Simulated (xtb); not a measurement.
Run report: C2H6O2Si, geometry relaxation (part 3 of 4)

C2H6O2Si, SMILES C=C[SiH](O)O; GFN1-xTB (xtb 6.7.1 later snapshot). 

Geometry of the input (Å):
```
C  0.0787  0.7683  1.6095
C  -0.4648  -0.0955  0.8806
Si 0.1232  -0.6741  -0.7211
O  1.2841  0.3600  -1.0428
O  -1.1350  -0.3331  -1.8487
H  -0.1871  1.0479  2.6439
H  0.9347  1.1799  1.3948
H  -1.3361  -0.5482  1.3558
H  0.4338  -2.0483  -0.8535
H  1.8924  0.0845  -1.7841
H  -1.5888  0.3902  -1.9397
```

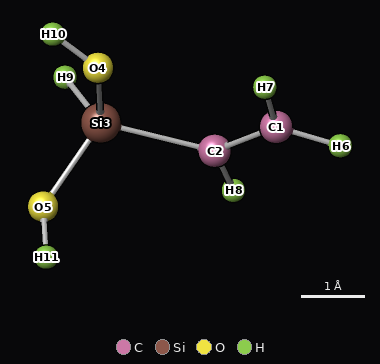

*The geometry at step 3 of the log (ball-and-stick view, seen at a tilt; atoms are numbered from 1 in the order of the input).*

Output, continued:
```
 iter      E             dE          RMSdq      gap      omega  full diag
   1    -19.0449288 -0.190449E+02  0.551E-03    4.56       0.0  T
   2    -19.0449290 -0.227057E-06  0.202E-03    4.56      14.9  T
   3    -19.0449290 -0.108309E-07  0.115E-03    4.56      26.2  T
   4    -19.0449290 -0.631405E-08  0.353E-04    4.56      85.3  T
   5    -19.0449290 -0.456630E-09  0.943E-05    4.56     319.8  T
   6    -19.0449290 -0.162146E-10  0.139E-05    4.56    2161.6  T
     SCC iter.                  ...        0 min,  0.001 sec
     gradient                   ...        0 min,  0.002 sec
 * total energy  :   -18.8480538 Eh     change       -0.2141161E-04 Eh
   gradient norm :     0.0024085 Eh/α   predicted     0.0000000E+00 (-100.00%)
   displ. norm   :     0.0269334 α      lambda       -0.1794155E-04
   maximum displ.:     0.0211803 α      in ANC's #2, #4, #6, ...

........................................................................
.............................. CYCLE   22 ..............................
........................................................................

 iter      E             dE          RMSdq      gap      omega  full diag
   1    -19.0452371 -0.190452E+02  0.255E-03    4.56       0.0  T
   2    -19.0452371 -0.517491E-07  0.120E-03    4.56      25.0  T
   3    -19.0452371 -0.169717E-08  0.593E-04    4.56      50.8  T
   4    -19.0452371 -0.761659E-09  0.205E-04    4.56     147.1  T
   5    -19.0452371 -0.121570E-09  0.538E-05    4.56     560.6  T
   6    -19.0452371 -0.206946E-10  0.179E-05    4.56    1683.3  T
     SCC iter.                  ...        0 min,  0.001 sec
     gradient                   ...        0 min,  0.002 sec
 * total energy  :   -18.8480666 Eh     change       -0.1275007E-04 Eh
   gradient norm :     0.0010757 Eh/α   predicted    -0.8975624E-05 ( -29.60%)
   displ. norm   :     0.0580668 α      lambda       -0.1334517E-04
   maximum displ.:     0.0347803 α      in ANC's #2, #4, #3, ...

   *** GEOMETRY OPTIMIZATION CONVERGED AFTER 22 ITERATIONS ***

------------------------------------------------------------------------
 total energy gain   :        -0.0636139 Eh      -39.9183 kcal/mol
 total RMSD          :         0.6696082 a0        0.3543 Å
 total power (kW/mol):        -7.5917402 (step)-1455.1531 (real)
------------------------------------------------------------------------

 ANCopt (total)                0 d,  0 h,  0 min,  0.115 sec
 optimizer setup                ...        0 min,  0.000 sec (  0.040%)
 model hessian                  ...        0 min,  0.001 sec (  0.816%)
 ANC generation                 ...        0 min,  0.000 sec (  0.223%)
 coordinate transformation      ...        0 min,  0.000 sec (  0.072%)
 single point calculation       ...        0 min,  0.111 sec ( 96.892%)
 optimization log               ...        0 min,  0.001 sec (  0.690%)
 hessian update                 ...        0 min,  0.000 sec (  0.069%)
 rational function              ...        0 min,  0.001 sec (  0.796%)

================
 final structure:
================
$coord
        0.43870821967564        1.38280677015558        3.28097620934120      c
       -0.92160904009050       -0.09418677224355        1.75453226802072      c
        0.00758368140889       -1.13529204367502       -1.55640278722321      si
        2.58941440164996        0.24741121398094       -2.33397995460196      o
       -2.29366907020495       -0.52182468602639       -3.43110825850381      o
       -0.18916641521597        1.93413420519592        5.15610416002786      h
        2.26433610727861        2.14358798354869        2.74076748225640      h
       -2.72627292273007       -0.73641029439868        2.52944276851852      h
        0.44541553709085       -3.81899555928759       -1.72756998329374      h
        4.18632393150990        1.01119216236847       -2.56617032336424      h
       -3.73484842696628       -0.16362163804927       -4.42326040536770      h
$end

 Bond Distances (Angstroems)
 ---------------------------
C1-C2=1.3347         C1-H6=1.0863         C1-H7=1.0849         C2-C1=1.3347         C2-Si3=1.9013        C2-H8=1.0935
Si3-C2=1.9013        Si3-O4=1.6035        Si3-O5=1.6039        Si3-H9=1.4418        O4-Si3=1.6035        O4-H10=0.9448
O5-Si3=1.6039        O5-H11=0.9451        H6-C1=1.0863         H7-C1=1.0849         H8-C2=1.0935         H9-Si3=1.4418
H10-O4=0.9448        H11-O5=0.9451
 C  H  Rav=1.0882 sigma=0.0037  Rmin=1.0849  Rmax=1.0935     3
 C  C  Rav=1.3347 sigma=0.0000  Rmin=1.3347  Rmax=1.3347     1
 O  H  Rav=0.9449 sigma=0.0002  Rmin=0.9448  Rmax=0.9451     2
 Si H  Rav=1.4418 sigma=0.0000  Rmin=1.4418  Rmax=1.4418     1
 Si C  Rav=1.9013 sigma=0.0000  Rmin=1.9013  Rmax=1.9013     1
 Si O  Rav=1.6037 sigma=0.0002  Rmin=1.6035  Rmax=1.6039     2

 selected bond angles (degree)
 --------------------
H6-C1-C2=123.03                H7-C1-C2=122.55                H7-C1-H6=114.42                Si3-C2-C1=126.01
H8-C2-C1=115.22                H8-C2-Si3=118.78               O4-Si3-C2=108.94               O5-Si3-C2=108.36
O5-Si3-O4=113.32               H9-Si3-C2=112.64               H9-Si3-O4=107.24               H9-Si3-O5=106.41
H10-O4-Si3=172.17              H11-O5-Si3=175.47

 selected dihedral angles (degree)
 ---------------------------------
Si3-C2-C1-H6=179.51           Si3-C2-C1-H7=359.93           H8-C2-C1-H6=359.48            H8-C2-C1-H7=179.90
O4-Si3-C2-C1=354.99           O4-Si3-C2-H8=175.02           O5-Si3-C2-C1=231.29           O5-Si3-C2-H8= 51.32
H9-Si3-C2-C1=113.85           H9-Si3-C2-H8=293.88           H10-O4-Si3-C2= 42.89          H10-O4-Si3-O5=163.59
H10-O4-Si3-H9=280.71          H11-O5-Si3-C2=336.75          H11-O5-Si3-O4=215.73          H11-O5-Si3-H9= 98.12
           -------------------------------------------------
          |                Final Singlepoint                |
           -------------------------------------------------

          ...................................................
          :                      SETUP                      :
          :.................................................:
          :  # basis functions                  38          :
          :  # atomic orbitals                  37          :
          :  # shells                           23          :
          :  # electrons                        30          :
          :  # halogen bonds                     0          :
          :  max. iterations                   250          :
          :  Hamiltonian                  GFN1-xTB          :
          :  restarted?                      false          :
          :  GBSA solvation                  false          :
          :  PC potential                    false          :
          :  electronic temp.          300.0000000     K    :
          :  accuracy                    1.0000000          :
          :  -> integral cutoff          0.2500000E+02      :
          :  -> integral neglect         0.1000000E-07      :
          :  -> SCF convergence          0.1000000E-05 Eh   :
          :  -> wf. convergence          0.2000000E-04 e    :
          :  Broyden damping             0.4000000          :
          :  net charge                          0          :
          :  unpaired electrons                  0          :
          ...................................................

 iter      E             dE          RMSdq      gap      omega  full diag
   1    -19.0452371 -0.190452E+02  0.258E-06    4.56       0.0  T
   2    -19.0452371  0.177636E-13  0.120E-06    4.56   25158.6  T
   3    -19.0452371 -0.426326E-13  0.218E-07    4.56  100000.0  T

   *** convergence criteria satisfied after 3 iterations ***

         #    Occupation            Energy/Eh            Energy/eV
      -------------------------------------------------------------
         1        2.0000           -0.7575888             -20.6150
       ...           ...                  ...                  ...
         9        2.0000           -0.5279257             -14.3656
        10        2.0000           -0.5177815             -14.0896
        11        2.0000           -0.5098669             -13.8742
        12        2.0000           -0.4844327             -13.1821
        13        2.0000           -0.4614611             -12.5570
        14        2.0000           -0.4192064             -11.4072
        15        2.0000           -0.4042761             -11.0009 (HOMO)
        16                         -0.2365420              -6.4366 (LUMO)
        17                         -0.1237052              -3.3662
        18                         -0.1170075              -3.1839
        19                         -0.0862332              -2.3465
        20                         -0.0812227              -2.2102
       ...                                ...                  ...
        37                          1.5277767              41.5729
      -------------------------------------------------------------
                  HL-Gap            0.1677341 Eh            4.5643 eV
             Fermi-level           -0.3204090 Eh           -8.7188 eV

 SCC (total)                   0 d,  0 h,  0 min,  0.005 sec
 SCC setup                      ...        0 min,  0.000 sec (  0.827%)
 Dispersion                     ...        0 min,  0.000 sec (  0.330%)
 classical contributions        ...        0 min,  0.000 sec (  0.131%)
 integral evaluation            ...        0 min,  0.001 sec ( 27.219%)
 iterations                     ...        0 min,  0.001 sec ( 12.715%)
 molecular gradient             ...        0 min,  0.003 sec ( 56.749%)
 printout                       ...        0 min,  0.000 sec (  1.821%)

         :::::::::::::::::::::::::::::::::::::::::::::::::::::
         ::                     SUMMARY                     ::
         :::::::::::::::::::::::::::::::::::::::::::::::::::::
         :: total energy             -18.848066599748 Eh    ::
         :: gradient norm              0.001075785053 Eh/a0 ::
         :: HOMO-LUMO gap              4.564277206270 eV    ::
         ::.................................................::
         :: SCC energy               -19.045237105392 Eh    ::
         :: -> electrostatic           0.071408811098 Eh    ::
         :: repulsion energy           0.200599829219 Eh    ::
         :: dispersion energy         -0.003429323575 Eh    ::
         :: halogen bond corr.         0.000000000000 Eh    ::
         :: add. restraining           0.000000000000 Eh    ::
         :: total charge               0.000000000000 e     ::
         :::::::::::::::::::::::::::::::::::::::::::::::::::::

           -------------------------------------------------
          |                Property Printout                |
           -------------------------------------------------

    * Orbital Energies and Occupations

         #    Occupation            Energy/Eh            Energy/eV
      -------------------------------------------------------------
         1        2.0000           -0.7575888             -20.6150
       ...           ...                  ...                  ...
         3        2.0000           -0.6408655             -17.4388
         4        2.0000           -0.6091561             -16.5760
         5        2.0000           -0.6038949             -16.4328
         6        2.0000           -0.5612251             -15.2717
         7        2.0000           -0.5470024             -14.8847
         8        2.0000           -0.5391391             -14.6707
         9        2.0000           -0.5279257             -14.3656
        10        2.0000           -0.5177815             -14.0896
        11        2.0000           -0.5098669             -13.8742
        12        2.0000           -0.4844327             -13.1821
        13        2.0000           -0.4614611             -12.5570
        14        2.0000           -0.4192064             -11.4072
        15        2.0000           -0.4042761             -11.0009 (HOMO)
        16                         -0.2365420              -6.4366 (LUMO)
        17                         -0.1237052              -3.3662
        18                         -0.1170075              -3.1839
        19                         -0.0862332              -2.3465
        20                         -0.0812227              -2.2102
        21                         -0.0495482              -1.3483
        22                         -0.0386134              -1.0507
        23                         -0.0281754              -0.7667
        24                         -0.0249447              -0.6788
        25                          0.0395322               1.0757
        26                          0.1721447               4.6843
       ...                                ...                  ...
        37                          1.5277767              41.5729
      -------------------------------------------------------------
                  HL-Gap            0.1677341 Eh            4.5643 eV
             Fermi-level           -0.3204090 Eh           -8.7188 eV

  Mulliken/CM5 charges         n(s)   n(p)   n(d)
     1     -0.05108 -0.14906   1.052  2.999  0.000
     2     -0.09768 -0.11857   1.086  3.011  0.000
     3      0.45880  0.31956   0.987  1.476  1.077
     4     -0.49962 -0.68194   1.620  4.880  0.000
     5     -0.49986 -0.68109   1.620  4.880  0.000
     6      0.01012  0.06222   0.990  0.000  0.000
     7      0.01581  0.07086   0.984  0.000  0.000
     8      0.01342  0.07095   0.987  0.000  0.000
     9     -0.06598  0.03171   1.066  0.000  0.000
    10      0.35806  0.53784   0.642  0.000  0.000
    11      0.35800  0.53752   0.642  0.000  0.000

Wiberg/Mayer (AO) data.
largest (>0.10) Wiberg bond orders for each atom

 ---------------------------------------------------------------------------
     #   Z sym  total        # sym  WBO       # sym  WBO       # sym  WBO
 ---------------------------------------------------------------------------
     1   6      3.997 --     2      1.937     7      0.980     6      0.979
     2   6      3.950 --     1      1.937     3      0.990     8      0.962
     3  14      4.879 --     4      1.398     5      1.398     2      0.990
                             9      0.938
     4   8      2.286 --     3      1.398    10      0.846
     5   8      2.286 --     3      1.398    11      0.846
     6   1      1.010 --     1      0.979
     7   1      1.010 --     1      0.980
     8   1      1.009 --     2      0.962
     9   1      0.993 --     3      0.938
    10   1      0.873 --     4      0.846
    11   1      0.873 --     5      0.846
 ---------------------------------------------------------------------------

Topologies differ in total number of bonds
Writing topology from bond orders to xtbtopo.mol

 dipole moment from electron density (au)
     X       Y       Z
   0.0165   0.5295  -0.4614  total (Debye):    1.786

           -------------------------------------------------
          |                Geometry Summary                 |
           -------------------------------------------------

      molecular mass/u    :       90.1534249
   center of mass at/Å    :       -0.0035659      -0.1198930      -0.4328774
  moments of inertia/u·Å² :        0.8265122E+02   0.1687398E+03   0.2263000E+03
rotational constants/cm⁻¹ :        0.2039611E+00   0.9990309E-01   0.7449239E-01

 * 9 selected distances

     #   Z          #   Z                                           value/Å
     1   6          2   6                                         1.3347445
     3  14          4   8                                         1.6035332
     3  14          5   8                                         1.6039071 (max)
     1   6          6   1                                         1.0863345
     1   6          7   1                                         1.0849464
     2   6          8   1                                         1.0934586
     3  14          9   1                                         1.4417783
     4   8         10   1                                         0.9447546 (min)
     5   8         11   1                                         0.9450924

 * 5 distinct bonds (by element types)

   Z      Z             #   av. dist./Å        max./Å        min./Å
   1 H    6 C           3     1.0882465     1.0934586     1.0849464
   6 C    6 C           1     1.3347445     1.3347445     1.3347445
   1 H    8 O           2     0.9449235     0.9450924     0.9447546
   1 H   14 Si          1     1.4417783     1.4417783     1.4417783
   8 O   14 Si          2     1.6037202     1.6039071     1.6035332

optimized geometry written to: xtbopt.coord

           -------------------------------------------------
          | TOTAL ENERGY              -18.848066599748 Eh   |
          | GRADIENT NORM               0.001075785053 Eh/α |
          | HOMO-LUMO GAP               4.564277206270 eV   |
           -------------------------------------------------

------------------------------------------------------------------------
------------------------------------------------------------------------
 total:
 *  cpu-time:     0 d,  0 h,  0 min,  0.131 sec
 * ratio c/w:     1.000 speedup
 SCF:
 *  cpu-time:     0 d,  0 h,  0 min,  0.006 sec
 * ratio c/w:     1.000 speedup
 ANC optimizer:
 *  cpu-time:     0 d,  0 h,  0 min,  0.120 sec
 * ratio c/w:     1.000 speedup
```

Trajectory as extended XYZ (Å, eV, eV/Å), 22 frames, from step=0 to step=21:
```
11
Properties=species:S:1:pos:R:3 step=0 energy=-511.15100
C     0.0787    0.7683    1.6095
C    -0.4648   -0.0955    0.8806
Si    0.1232   -0.6741   -0.7211
O     1.2841    0.3600   -1.0428
O    -1.1350   -0.3331   -1.8487
H    -0.1871    1.0479    2.6439
H     0.9347    1.1799    1.3948
H    -1.3361   -0.5482    1.3558
H     0.4338   -2.0483   -0.8535
H     1.8924    0.0845   -1.7841
H    -1.5888    0.3902   -1.9397
11
Properties=species:S:1:pos:R:3 step=1 energy=-512.28721
C     0.1074    0.7621    1.6734
C    -0.4889   -0.1363    0.9101
Si    0.1096   -0.6696   -0.7468
O     1.3269    0.3375   -1.0613
O    -1.1275   -0.3728   -1.8539
H    -0.2146    1.0738    2.6690
H     1.0032    1.2493    1.3881
H    -1.3836   -0.5727    1.3566
H     0.4203   -2.0548   -0.8765
H     1.9168    0.1061   -1.7900
H    -1.6346    0.4090   -1.9738
11
Properties=species:S:1:pos:R:3 step=2 energy=-512.48362
C     0.1265    0.7598    1.7123
C    -0.4924   -0.1410    0.9428
Si    0.0857   -0.6440   -0.7651
O     1.3674    0.3170   -1.0740
O    -1.1344   -0.4002   -1.8591
H    -0.2251    1.0745    2.6905
H     1.0239    1.2771    1.3910
H    -1.3978   -0.5740    1.3755
H     0.3836   -2.0398   -0.9089
H     1.9660    0.1265   -1.7905
H    -1.6683    0.3758   -2.0197
11
Properties=species:S:1:pos:R:3 step=3 energy=-512.56600
C     0.1355    0.7748    1.7288
C    -0.4943   -0.1271    0.9582
Si    0.0602   -0.6270   -0.7822
O     1.3935    0.2924   -1.0789
O    -1.1503   -0.4223   -1.8561
H    -0.2279    1.0652    2.7063
H     1.0519    1.2751    1.4083
H    -1.4018   -0.5646    1.3825
H     0.3543   -2.0299   -0.9326
H     2.0294    0.1624   -1.7789
H    -1.7155    0.3328   -2.0607
11
Properties=species:S:1:pos:R:3 step=4 energy=-512.61510
C     0.1477    0.7784    1.7355
C    -0.4848   -0.1176    0.9621
Si    0.0435   -0.6236   -0.7970
O     1.4043    0.2660   -1.0823
O    -1.1719   -0.4278   -1.8465
H    -0.2355    1.0663    2.7099
H     1.0722    1.2690    1.4228
H    -1.4019   -0.5486    1.3751
H     0.3354   -2.0296   -0.9494
H     2.0900    0.2016   -1.7535
H    -1.7641    0.2975   -2.0819
11
Properties=species:S:1:pos:R:3 step=5 energy=-512.67602
C     0.1558    0.7858    1.7385
C    -0.4716   -0.0982    0.9569
Si    0.0317   -0.6224   -0.8115
O     1.4119    0.2265   -1.1010
O    -1.2003   -0.4219   -1.8278
H    -0.2350    1.0534    2.7169
H     1.0863    1.2655    1.4446
H    -1.3965   -0.5259    1.3573
H     0.3159   -2.0311   -0.9597
H     2.1643    0.2476   -1.7121
H    -1.8273    0.2524   -2.1074
11
Properties=species:S:1:pos:R:3 step=6 energy=-512.74311
C     0.1596    0.7860    1.7454
C    -0.4549   -0.0808    0.9469
Si    0.0363   -0.6211   -0.8173
O     1.4203    0.1816   -1.1390
O    -1.2179   -0.3965   -1.8026
H    -0.2433    1.0445    2.7251
H     1.0852    1.2700    1.4737
H    -1.3830   -0.5127    1.3360
H     0.3004   -2.0324   -0.9585
H     2.2077    0.2768   -1.6859
H    -1.8754    0.2162   -2.1289
```
